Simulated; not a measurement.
# AlMo2As3: what a guessed cell relaxes into, part 3 of 3

Where does this trial cell of AlMo2As3 go when cell and atoms are let free?

DFT PBE, scalar-relativistic, plane waves, PAW. Earlier steps stand in the parts before.

## Step 6: Full relaxation

The end of the coarse run is made exact in the group found at a tolerance of 0.06 Å and reduced to its primitive cell.

Contents of input.yaml:

```yaml
crystal:
  lattice:
    - [5.4195739188, 0.0, 0.0]
    - [-2.7097869594, 4.6934886914, 0.0]
    - [0.0, 0.0, 4.2347649028]
  atoms:
    - { symbol: Al, position: [0.0, 0.0, 0.0] }
    - { symbol: Mo, position: [0.3333333333, 0.6666666667, 0.0] }
    - { symbol: Mo, position: [0.6666666667, 0.3333333333, 0.0] }
    - { symbol: As, position: [0.5, 0.0, 0.5] }
    - { symbol: As, position: [0.5, 0.5, 0.5] }
    - { symbol: As, position: [0.0, 0.5, 0.5] }
basis:
  ecutwfc: 420
kpoints:
  mp_grid: { grid: [12, 12, 10] }
hamiltonian:
  xc: pbe
scf:
  occupations: { method: gaussian, width: 0.1 }
output:
  forces: true
  stress: true
  eigenvalues: true
  write_density: true
  write_potential: true
  elf: true
  volumetric_format: npy
relax:
  adjacent_minimum: "off"
  f_tol: 0.01
  max_steps: 80
  cell: { stress_tol: 0.05 }
```

Started as:

```bash
> dft run input.yaml --threads 1 --pin off --max-ram 2048MiB --backend cpu --events-out ev --progress --plain --runs-dir out
```

The program printed:

```text
Warning: RAYON_NUM_THREADS=1 ignored (pool sized by the plan → 1); use --threads N
[... 10 set-up lines as earlier in the session ...]
Crystal: 6 atoms, lattice volume = 107.718 Å³
Basis set: ecut = 420 eV, 2073 PW (Γ), exchange–correlation on 80×80×60 points (8 copies of the dense FFT grid, shifted against one another)
Bands: 46, of which v1, the nominal top of the filled ones, is band 38 counted from 1 (37 counted from 0)
[... 2 set-up lines as earlier in the session ...]
k-points: 114 of 1440
[... 10 set-up lines as earlier in the session ...]
SCF iter   1: F=—  HF=-25015.573616 eV  |F-HF|=—  |Δ(HF+E_count)|=         —  Δρ=4.19e-3  dr2=1.80e-2  ethr=1.77e-3  ⟨swp⟩=5.5  Hψ=18190  notcnv=0
preconditioner: auto → Kerker (q_TF=auto, 2.574 Å⁻¹)  [metal: Δε(μ)=0.001 eV  Ē_g=6.799 eV  σ=0.100 eV  W_gap=0.01  n_scr=26 (ndim 8)  ℏωp=19.6 eV  f_vac=0.000  D(μ)=4.44/eV (n_scr^D=32)]
SCF iter   2: F=—  HF=-25015.574567 eV  |F-HF|=—  |Δ(HF+E_count)|=   9.51e-4  Δρ=2.58e-3  dr2=8.59e-3  ethr=2.37e-5  ⟨swp⟩=2.0  Hψ=6810  notcnv=0
SCF iter   3: F=—  HF=-25015.573537 eV  |F-HF|=—  |Δ(HF+E_count)|=   1.03e-3  Δρ=4.18e-4  dr2=1.93e-4  ethr=1.13e-5  ⟨swp⟩=2.0  Hψ=6343  notcnv=0
SCF iter   4: F=—  HF=-25015.573487 eV  |F-HF|=—  |Δ(HF+E_count)|=   5.03e-5  Δρ=1.07e-4  dr2=1.95e-5  ethr=2.54e-7  ⟨swp⟩=2.0  Hψ=6314  notcnv=0
SCF iter   5: F=—  HF=-25015.573518 eV  |F-HF|=—  |Δ(HF+E_count)|=   3.17e-5  Δρ=4.03e-5  dr2=3.10e-6  ethr=2.56e-8  ⟨swp⟩=2.0  Hψ=9147  notcnv=0
SCF iter   6: F=—  HF=-25015.573517 eV  |F-HF|=—  |Δ(HF+E_count)|=   1.27e-6  Δρ=2.09e-5  dr2=1.07e-6  ethr=4.08e-9  ⟨swp⟩=2.0  Hψ=8908  notcnv=0
SCF iter   7: F=—  HF=-25015.573517 eV  |F-HF|=—  |Δ(HF+E_count)|=   1.85e-7  Δρ=7.59e-6  dr2=1.40e-7  ethr=1.40e-9  ⟨swp⟩=2.0  Hψ=8540  notcnv=0
SCF iter   8: F=-25015.573517 eV  HF=-25015.573517 eV  |F-HF|=4.59e-9  |Δ(HF+E_count)|=   8.41e-9  Δρ=2.63e-6  dr2=1.38e-8  ethr=1.32e-10  ⟨swp⟩=11.2  Hψ=32738  notcnv=0
SCF 1 converged in 8 iterations: F = -25015.573517 eV  dr2 = 1.38e-8
relax step   1: F+E_penalty+E_count = -25015.57351686 eV  Δ(F+E_penalty+E_count) = +0.000e0 eV  max|allowed force component| = 1.480e-16 eV/Å  Δτ_max = 0.0000 Å  P = -0.043 GPa  Ω = 107.718 Å³  (8 SCF iters, dr2 threshold 1.00e-7 eV, accepted)
Crystal: 6 atoms, lattice volume = 107.552 Å³
[... 2 set-up lines as earlier in the session ...]
iter 1 solved again at ethr=3.36e-7 eV; its pass at ethr=3.10e-3 eV (dr2=2.55e-4 eV) is discarded
SCF iter   1: F=—  HF=-25015.574297 eV  |F-HF|=—  |Δ(HF+E_count)|=         —  Δρ=4.07e-4  dr2=3.58e-4  ethr=3.36e-7  ⟨swp⟩=2.9  Hψ=22508  notcnv=0
preconditioner: auto → Kerker (q_TF=auto, 2.575 Å⁻¹)  [metal: Δε(μ)=0.002 eV  Ē_g=6.794 eV  σ=0.100 eV  W_gap=0.01  n_scr=26 (ndim 8)  ℏωp=19.6 eV  f_vac=0.000  D(μ)=4.45/eV (n_scr^D=32)]
SCF iter   2: F=—  HF=-25015.574242 eV  |F-HF|=—  |Δ(HF+E_count)|=   5.59e-5  Δρ=2.41e-4  dr2=1.43e-4  ethr=3.36e-7  ⟨swp⟩=1.0  Hψ=5244  notcnv=0
SCF iter   3: F=—  HF=-25015.574244 eV  |F-HF|=—  |Δ(HF+E_count)|=   2.32e-6  Δρ=4.94e-5  dr2=5.49e-6  ethr=1.88e-7  ⟨swp⟩=2.0  Hψ=6282  notcnv=0
SCF iter   4: F=—  HF=-25015.574243 eV  |F-HF|=—  |Δ(HF+E_count)|=   1.24e-6  Δρ=1.61e-5  dr2=5.53e-7  ethr=7.22e-9  ⟨swp⟩=2.0  Hψ=9323  notcnv=0
iter 5 did not close the SCF: its close was put off for the readings that it lacked (scf_convergence_deferred on its scf_iter line)
SCF iter   5: F=-25015.574242 eV  HF=-25015.574242 eV  |F-HF|=5.90e-8  |Δ(HF+E_count)|=   3.85e-7  Δρ=9.80e-6  dr2=2.06e-7  ethr=7.27e-10  ⟨swp⟩=2.0  Hψ=9035  notcnv=0
SCF iter   6: F=-25015.574242 eV  HF=-25015.574242 eV  |F-HF|=3.53e-9  |Δ(HF+E_count)|=   1.78e-8  Δρ=3.11e-6  dr2=1.86e-8  ethr=2.72e-10  ⟨swp⟩=6.0  Hψ=31011  notcnv=0
the search or the solves at the SCF's close seem to have found levels that the self-consistency loop had missed (the run counts 1). By its estimate they hold under 1e-12 electrons; where the run keeps them, the occupations were computed again with them
SCF 2 converged in 6 iterations: F = -25015.574242 eV  dr2 = 1.86e-8
relax step   2: F+E_penalty+E_count = -25015.57424223 eV  Δ(F+E_penalty+E_count) = -7.254e-4 eV  max|allowed force component| = 5.320e-17 eV/Å  Δτ_max = 0.0000 Å  P = +0.030 GPa  Ω = 107.552 Å³  energy of the carried Pulay correction = +3.435e-5 eV  (6 SCF iters, dr2 threshold 2.86e-7 eV, accepted)
Crystal: 6 atoms, lattice volume = 107.591 Å³
iter 1 solved again at ethr=1.45e-8 eV; its pass at ethr=3.10e-3 eV (dr2=1.10e-5 eV) is discarded
SCF iter   1: F=—  HF=-25015.574219 eV  |F-HF|=—  |Δ(HF+E_count)|=         —  Δρ=9.84e-5  dr2=1.69e-5  ethr=1.45e-8  ⟨swp⟩=3.0  Hψ=22501  notcnv=0
preconditioner: auto → Kerker (q_TF=auto, 2.575 Å⁻¹)  [metal: Δε(μ)=0.002 eV  Ē_g=6.792 eV  σ=0.100 eV  W_gap=0.01  n_scr=26 (ndim 8)  ℏωp=19.6 eV  f_vac=0.000  D(μ)=4.46/eV (n_scr^D=32)]
SCF iter   2: F=—  HF=-25015.574256 eV  |F-HF|=—  |Δ(HF+E_count)|=   3.71e-5  Δρ=5.71e-5  dr2=6.50e-6  ethr=1.45e-8  ⟨swp⟩=1.0  Hψ=5249  notcnv=0
SCF iter   3: F=—  HF=-25015.574254 eV  |F-HF|=—  |Δ(HF+E_count)|=   1.73e-6  Δρ=1.14e-5  dr2=2.93e-7  ethr=8.56e-9  ⟨swp⟩=2.0  Hψ=6140  notcnv=0
SCF iter   4: F=—  HF=-25015.574254 eV  |F-HF|=—  |Δ(HF+E_count)|=   6.21e-8  Δρ=4.19e-6  dr2=3.50e-8  ethr=3.86e-10  ⟨swp⟩=2.0  Hψ=9286  notcnv=0
iter 5 did not close the SCF: its close was put off for the readings that it lacked (scf_convergence_deferred on its scf_iter line)
SCF iter   5: F=-25015.574254 eV  HF=-25015.574254 eV  |F-HF|=3.38e-9  |Δ(HF+E_count)|=   2.03e-8  Δρ=2.28e-6  dr2=1.08e-8  ethr=4.61e-11  ⟨swp⟩=2.0  Hψ=9079  notcnv=0
SCF iter   6: F=-25015.574254 eV  HF=-25015.574254 eV  |F-HF|=2.33e-10  |Δ(HF+E_count)|=   1.26e-9  Δρ=6.64e-7  dr2=8.51e-10  ethr=1.41e-11  ⟨swp⟩=5.0  Hψ=26686  notcnv=0
SCF 3 converged in 6 iterations: F = -25015.574254 eV  dr2 = 8.51e-10
relax step   3: F+E_penalty+E_count = -25015.57425395 eV  Δ(F+E_penalty+E_count) = -1.172e-5 eV  max|allowed force component| = 5.551e-17 eV/Å  Δτ_max = 0.0000 Å  P = -0.039 GPa  Ω = 107.591 Å³  energy of the carried Pulay correction = +2.626e-5 eV  (6 SCF iters, dr2 threshold 2.76e-8 eV, accepted)
Crystal: 6 atoms, lattice volume = 107.551 Å³
iter 1 solved again at ethr=5.55e-10 eV; its pass at ethr=3.10e-3 eV (dr2=4.22e-7 eV) is discarded
SCF iter   1: F=—  HF=-25015.574227 eV  |F-HF|=—  |Δ(HF+E_count)|=         —  Δρ=1.67e-5  dr2=4.51e-7  ethr=5.55e-10  ⟨swp⟩=2.0  Hψ=22032  notcnv=0
preconditioner: auto → Kerker (q_TF=auto, 2.575 Å⁻¹)  [metal: Δε(μ)=0.001 eV  Ē_g=6.792 eV  σ=0.100 eV  W_gap=0.01  n_scr=26 (ndim 8)  ℏωp=19.6 eV  f_vac=0.000  D(μ)=4.46/eV (n_scr^D=32)]
SCF iter   2: F=—  HF=-25015.574266 eV  |F-HF|=—  |Δ(HF+E_count)|=   3.98e-5  Δρ=1.01e-5  dr2=1.68e-7  ethr=5.55e-10  ⟨swp⟩=1.3  Hψ=5283  notcnv=0
SCF iter   3: F=—  HF=-25015.574266 eV  |F-HF|=—  |Δ(HF+E_count)|=   3.42e-8  Δρ=1.79e-6  dr2=8.43e-9  ethr=2.21e-10  ⟨swp⟩=2.0  Hψ=6750  notcnv=0
iter 4 did not close the SCF: its close was put off for the readings that it lacked (scf_convergence_deferred on its scf_iter line)
SCF iter   4: F=-25015.574266 eV  HF=-25015.574266 eV  |F-HF|=1.11e-9  |Δ(HF+E_count)|=   2.29e-9  Δρ=8.13e-7  dr2=1.67e-9  ethr=1.11e-11  ⟨swp⟩=2.0  Hψ=9247  notcnv=0
iter 5 did not close the SCF: its close was put off for the readings that it lacked (scf_convergence_deferred on its scf_iter line)
SCF iter   5: F=-25015.574266 eV  HF=-25015.574266 eV  |F-HF|=9.09e-11  |Δ(HF+E_count)|=  4.18e-10  Δρ=3.95e-7  dr2=2.46e-10  ethr=2.20e-12  ⟨swp⟩=2.0  Hψ=9277  notcnv=0
SCF iter   6: F=-25015.574266 eV  HF=-25015.574266 eV  |F-HF|=3.64e-12  |Δ(HF+E_count)|=  2.18e-11  Δρ=1.10e-7  dr2=3.04e-11  ethr=1.00e-12  ⟨swp⟩=4.9  Hψ=24124  notcnv=0
SCF 4 converged in 6 iterations: F = -25015.574266 eV  dr2 = 3.04e-11
relax step   4: F+E_penalty+E_count = -25015.57426645 eV  Δ(F+E_penalty+E_count) = -1.250e-5 eV  max|allowed force component| = 8.327e-17 eV/Å  Δτ_max = 0.0000 Å  P = +0.006 GPa  Ω = 107.551 Å³  energy of the carried Pulay correction = +3.438e-5 eV  (6 SCF iters, accepted)
[... 1 set-up line as earlier in the session ...]
iter 1 solved again at ethr=5.67e-8 eV; its pass at ethr=3.10e-3 eV (dr2=4.31e-5 eV) is discarded
SCF iter   1: F=—  HF=-25015.574186 eV  |F-HF|=—  |Δ(HF+E_count)|=         —  Δρ=3.08e-5  dr2=2.59e-8  ethr=5.67e-8  ⟨swp⟩=3.9  Hψ=30747  notcnv=0
SCF iter   2: F=—  HF=-25015.574228 eV  |F-HF|=—  |Δ(HF+E_count)|=   4.25e-5  Δρ=1.56e-5  dr2=6.52e-9  ethr=3.40e-11  ⟨swp⟩=2.6  Hψ=9745  notcnv=0
SCF iter   3: F=—  HF=-25015.574229 eV  |F-HF|=—  |Δ(HF+E_count)|=   1.10e-6  Δρ=1.65e-6  dr2=9.03e-11  ethr=8.58e-12  ⟨swp⟩=1.3  Hψ=5884  notcnv=0
iter 4 did not close the SCF: its close was put off for the readings that it lacked (scf_convergence_deferred on its scf_iter line)
SCF iter   4: F=-25015.574229 eV  HF=-25015.574229 eV  |F-HF|=1.46e-11  |Δ(HF+E_count)|=   1.21e-8  Δρ=1.25e-7  dr2=1.08e-11  ethr=1.00e-12  ⟨swp⟩=2.0  Hψ=6953  notcnv=0
iter 5 did not close the SCF: its close was put off for the readings that it lacked (scf_convergence_deferred on its scf_iter line)
SCF iter   5: F=-25015.574229 eV  HF=-25015.574229 eV  |F-HF|=7.28e-12  |Δ(HF+E_count)|=    0.00e0  Δρ=5.85e-8  dr2=2.87e-12  ethr=1.00e-12  ⟨swp⟩=1.0  Hψ=5244  notcnv=0
iter 6 did not close the SCF: its close was put off for the readings that it lacked (scf_convergence_deferred on its scf_iter line)
SCF iter   6: F=-25015.574229 eV  HF=-25015.574229 eV  |F-HF|=0.00e0  |Δ(HF+E_count)|=    0.00e0  Δρ=1.15e-8  dr2=2.99e-13  ethr=1.00e-12  ⟨swp⟩=1.0  Hψ=5244  notcnv=0
iter 7 did not close the SCF: its close was put off for the readings that it lacked (scf_convergence_deferred on its scf_iter line)
SCF iter   7: F=-25015.574229 eV  HF=-25015.574229 eV  |F-HF|=3.64e-12  |Δ(HF+E_count)|=    0.00e0  Δρ=3.72e-9  dr2=4.08e-14  ethr=1.00e-12  ⟨swp⟩=1.0  Hψ=5244  notcnv=0
SCF iter   8: F=-25015.574229 eV  HF=-25015.574229 eV  |F-HF|=7.28e-12  |Δ(HF+E_count)|=    0.00e0  Δρ=8.96e-10  dr2=1.50e-15  ethr=1.00e-12  ⟨swp⟩=2.4  Hψ=15182  notcnv=0
SCF 5 converged in 8 iterations: F = -25015.574229 eV  dr2 = 1.50e-15
relax step   5: F+E_penalty+E_count = -25015.57422939 eV  Δ(F+E_penalty+E_count) = +3.706e-5 eV  max|allowed force component| = 7.401e-17 eV/Å  Δτ_max = 0.0000 Å  P = +0.006 GPa  Ω = 107.551 Å³  stress off target by 6.33e-3 GPa  SCF on the basis re-selected at this cell (its energy is not comparable with the rows above)  (8 SCF iters)
basis re-selected at this cell: Δ(F+E_penalty+E_count) = +3.706e-5 eV, ΔP = -0.000 GPa vs the last step (what re-selecting the basis moved, of the pressure what is left beyond the Pulay correction that the steps carried, after the strain that the cell walked since its last selection, with what the two solves' SCF thresholds leave and, on support functions, any second-order correction that the steps lacked; it is no measure of the basis error at this ecutwfc). This SCF's stress stands 6.33e-3 GPa from its target on what of the cell is left free (relax.cell.stress_tol is 5.00e-2 GPa) and its largest allowed force component is 7.40e-17 eV/Å (relax.f_tol is 1.00e-2 eV/Å): within both
SCF converged after 8 iterations
Free energy (F): -25015.574229 eV
Harris-Foulkes:  -25015.574229 eV  (|F-HF|=7.28e-12)
Internal energy: -25015.551919 eV  (E = F + TS)
E sigma→0 (E₀):  -25015.563074 eV
Entropy (-TS):   -0.022311 eV (-3.718 meV/atom)
Fermi energy:    14.280218 eV
--- Per-component energies (eV) ---
  E_band       = -833.432725
  E_kinetic    = 1216.939729
  E_local      = -8064.048204  (includes V_loc(G=0)·N_el)
  E_nonlocal   = -1710.381546
  E_hartree    = 4024.206586
  E_xc         = -644.487055
  E_vxc        = -725.189606  (∫ρ·V_xc dr)
  E_paw        = -12377.898655  (= ΣΔE_a)
  E_vpaw       = 400.833606  (= ΣTr[D̂ρ^β])
  E_aug_tail   = 0.000126  (compensation charges beyond the density's cutoff)
  E_ewald      = -7459.882900
  E_smearing   = -0.022311  (= −TS)
  E_closure    = -0.000000  (closes the sum)
  Σ components = -25015.574229   (vs F -25015.574229, Δ=0.00e0)
--- Forces (eV/Å), atoms counted from 1 ---
  atom   1  Al     0.00000000    -0.00000000     0.00000000
  atom   2  Mo    -0.00000000     0.00000000    -0.00000000
  atom   3  Mo    -0.00000000    -0.00000000     0.00000000
  atom   4  As     0.00000000     0.00000000     0.00000000
  atom   5  As     0.00000000     0.00000000     0.00000000
  atom   6  As    -0.00000000     0.00000000     0.00000000
  max |Σ_I F_I| component: 4.16e-17 eV/Å
--- Stress (GPa, compression-positive) ---
        0.006328       0.000000       0.000000
        0.000000       0.006328       0.000000
        0.000000       0.000000       0.003905
  P = ⅓ Tr σ = 0.0055 GPa (0.055 kbar)
--- Band table (eV; the first three rows and the last of 114) ---
  k-point 0: bands = ["-46.9301", "-46.8954", "-22.3234", "-22.3162", "-22.3162", "-22.3059", "-22.2593", "-22.2593", "-22.2122", "-22.1993", "-22.1993", "-22.1875", "-22.1776", "-22.1732", "-22.1732", "-22.1552", "-22.1552", "-21.1683", "-21.0845", "-21.0845", "-21.0129", "-20.9124", "-20.9124", "-0.7385", "4.2601", "4.2601", "5.6218", "8.5996", "8.6530", "8.6530", "9.7837", "9.7837", "10.0398", "13.2869", "13.2869", "13.4324", "13.4324", "13.6448", "13.6448", "13.7702", "16.4550", "16.5863", "18.0323", "18.1567", "19.1593", "19.1593"]
  k-point 1: bands = ["-46.9301", "-46.8954", "-22.3249", "-22.3161", "-22.3161", "-22.2981", "-22.2590", "-22.2590", "-22.2122", "-22.2003", "-22.2003", "-22.1892", "-22.1776", "-22.1739", "-22.1739", "-22.1537", "-22.1537", "-21.1673", "-21.0862", "-21.0862", "-21.0235", "-20.9103", "-20.9103", "-0.6731", "4.2148", "4.2148", "5.7232", "8.3579", "8.6713", "8.6713", "9.8773", "9.8773", "10.0737", "12.7861", "12.7861", "13.4966", "13.4966", "13.8141", "14.1618", "14.1618", "16.2479", "16.7130", "17.8051", "18.0616", "18.8217", "18.8217"]
  k-point 2: bands = ["-46.9299", "-46.8954", "-22.3291", "-22.3159", "-22.3159", "-22.2772", "-22.2583", "-22.2583", "-22.2123", "-22.2031", "-22.2031", "-22.1935", "-22.1776", "-22.1755", "-22.1755", "-22.1498", "-22.1498", "-21.1647", "-21.0908", "-21.0908", "-21.0518", "-20.9048", "-20.9048", "-0.4928", "4.1020", "4.1020", "6.0094", "7.7454", "8.7190", "8.7190", "10.1172", "10.1172", "10.2367", "12.2483", "12.2483", "13.6973", "13.6973", "13.9001", "14.6828", "14.6828", "15.3427", "16.3168", "17.8968", "17.8968", "18.1409", "18.3032"]
  k-point 113: bands = ["-46.9124", "-46.9124", "-22.3068", "-22.3004", "-22.3004", "-22.2614", "-22.2614", "-22.2587", "-22.2096", "-22.2096", "-22.1957", "-22.1944", "-22.1834", "-22.1834", "-22.1723", "-22.1723", "-22.1454", "-21.1443", "-21.1443", "-21.1217", "-20.9969", "-20.9969", "-20.8716", "1.3708", "1.3708", "3.2515", "8.3845", "8.3845", "8.9137", "9.4380", "9.4380", "10.6221", "10.6295", "12.2166", "12.5752", "12.5752", "13.0146", "13.0146", "14.7779", "14.7779", "15.0172", "15.4055", "16.4628", "16.4706", "16.4706", "17.7654"]
--- Relaxed structure (4 steps of the walk, 4 accepted, 1 SCFs on fresh bases) ---
  F+E_penalty+E_count = -25015.57422939 eV   max|allowed force component| = 7.401e-17 eV/Å   (the final SCF, on the basis selected at the relaxed cell)
  cell:  # Å, volume = 107.5515 Å³
    - [5.4069851007301715, 0.0, 0.0]
    - [-2.7034925503650857, 4.68258645511629, 0.0]
    - [0.0, 0.0, 4.247911600349042]
  atoms:
    - { symbol: Al, position: [-4.240941426691216e-36, 1.1291496206583196e-35, 0.0] }
    - { symbol: Mo, position: [0.3333333333333333, 0.6666666666666667, 0.0] }
    - { symbol: Mo, position: [0.6666666666666667, 0.3333333333333333, 0.0] }
    - { symbol: As, position: [0.5, -8.904965462605023e-37, 0.5] }
    - { symbol: As, position: [0.5, 0.49999999999999994, 0.5] }
    - { symbol: As, position: [-2.7755575615628914e-17, 0.49999999999999994, 0.5] }
```

Run time: 4.8 min. Hardware: 1 thread of Arm Neoverse N1, shared host; peak memory 0.68 GiB.

Relaxation path:

| step | E - E(step 1) (eV/cell) | largest force component (eV/Å) | pressure (GPa) | volume (Å³) |
| --- | --- | --- | --- | --- |
| 1 | 0.0000 | 0.0000 | -0.04 | 107.72 |
| 2 | -0.0007 | 0.0000 | 0.03 | 107.55 |
| 3 | -0.0007 | 0.0000 | -0.04 | 107.59 |
| 4 | -0.0007 | 0.0000 | 0.01 | 107.55 |
| 5 | -0.0007 | 0.0000 | 0.01 | 107.55 |

Step 1 is the start. Step 5 repeats the geometry before it on a plane-wave basis chosen anew for that cell, so its energy need not be comparable with the rows above.

|  | before | after | change |
| --- | --- | --- | --- |
| a (Å) | 5.420 | 5.407 | -0.2 % |
| b (Å) | 5.420 | 5.407 | -0.2 % |
| c (Å) | 4.235 | 4.248 | +0.3 % |
| volume (Å³/atom) | 17.95 | 17.93 | -0.2 % |
| shortest distance (Å) | 2.633 | 2.636 | +0.1 % |
| space group (0.01 Å) | P6/mmm | P6/mmm | same |

The run keeps the 24 symmetry operations of the start, so it could not have lowered the symmetry.

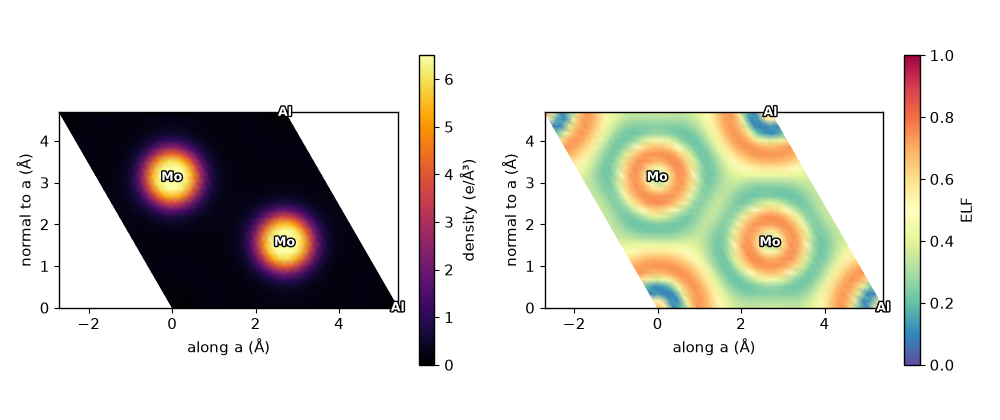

Density (left) and ELF (right) in a lattice plane of the grid's cell (edges 5.41 and 5.41 Å, at 0.000 of the third edge), which holds Al and Mo. Only atoms in the plane are labelled. Both are smooth fields of the valence electrons: close to the nuclei they are not physical.

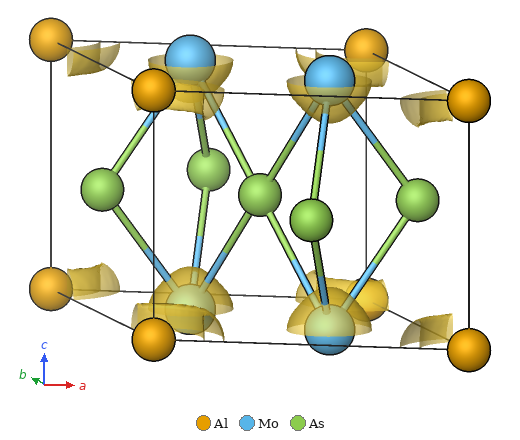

Surface of ELF = 0.68, drawn in one cell.

The highest ELF values outside the cores: 0.74 on the Al–Mo line, 1.0 Å from Al; 0.74 in the shell around Al, 1.0 Å from Al; 0.67 in the shell around As, 0.8 Å from As.

## Step 7: Changed: xc_grid 4

Contents of input.yaml:

```yaml
crystal:
  lattice:
    - [5.4069851007, 0.0, 0.0]
    - [-2.7034925504, 4.6825864551, 0.0]
    - [0.0, 0.0, 4.2479116003]
  atoms:
    - { symbol: Al, position: [0.0, 0.0, 0.0] }
    - { symbol: Mo, position: [0.3333333333, 0.6666666667, 0.0] }
    - { symbol: Mo, position: [0.6666666667, 0.3333333333, 0.0] }
    - { symbol: As, position: [0.5, 0.0, 0.5] }
    - { symbol: As, position: [0.5, 0.5, 0.5] }
    - { symbol: As, position: [0.0, 0.5, 0.5] }
basis:
  ecutwfc: 420
  xc_grid: 4
kpoints:
  mp_grid: { grid: [12, 12, 10] }
hamiltonian:
  xc: pbe
scf:
  occupations: { method: gaussian, width: 0.1 }
output:
  forces: true
  eigenvalues: true
  stress: true
```

Started as:

```bash
> dft run input.yaml --threads 1 --pin off --max-ram 2048MiB --backend cpu --events-out ev --progress --plain --runs-dir out
```

The program printed, shortened:

```text
Warning: RAYON_NUM_THREADS=1 ignored (pool sized by the plan → 1); use --threads N
[...]
[... 5 set-up lines as earlier in the session ...]
[...]
Crystal: 6 atoms, lattice volume = 107.551 Å³
[...]
  atom   3  Mo    -0.00000000     0.00000000     0.00000000
  atom   4  As     0.00000000     0.00000000     0.00000000
  atom   5  As     0.00000000    -0.00000000     0.00000000
  atom   6  As    -0.00000000    -0.00000000     0.00000000
[...]
--- Stress (GPa, compression-positive) ---
        0.006374      -0.000000       0.000000
       -0.000000       0.006374       0.000000
        0.000000       0.000000       0.003949
  P = ⅓ Tr σ = 0.0056 GPa (0.056 kbar)
--- Band table (eV; the first three rows and the last of 114) ---
[...]
```

It took 53 s on 1 thread of Arm Neoverse N1, shared host; peak memory 0.73 GiB.

```
    run     ending  energy change  pressure (GPa)  gap (eV)  force (eV/Å)  cycles     time
 step 6  converged              0             0.0      0.00          0.00       -  4.8 min
variant  converged   0.0 meV/atom             0.0      0.00          0.00       8     53 s
```

Changing the numerical grids hardly moves the energy: 0.0 meV/atom.

## Step 8: Results

What follows sums up all 3 parts. Changes of volume or cell count from the first structure of part 1.

| quantity | value |
| --- | --- |
| symmetry at the end (tolerance 0.05 Å) | space group P6/mmm (No. 191) |
| conventional cell | a = 5.407 Å, b = 5.407 Å, c = 4.248 Å, α = 90.00°, β = 90.00°, γ = 120.00° |
| volume | 17.93 Å³/atom |
| energy over the elements | +0.40 eV/atom |
| gap on the mesh | none (metal) |

In words: The space group P6/mmm (No. 191) is kept, and the volume per atom shrinks by 5.0 % from the first guess. With a positive formation energy it can't be a ground state. No finished test with a distortion of lower symmetry is shown, so the end may be a saddle point. Other magnetic orders were not searched.
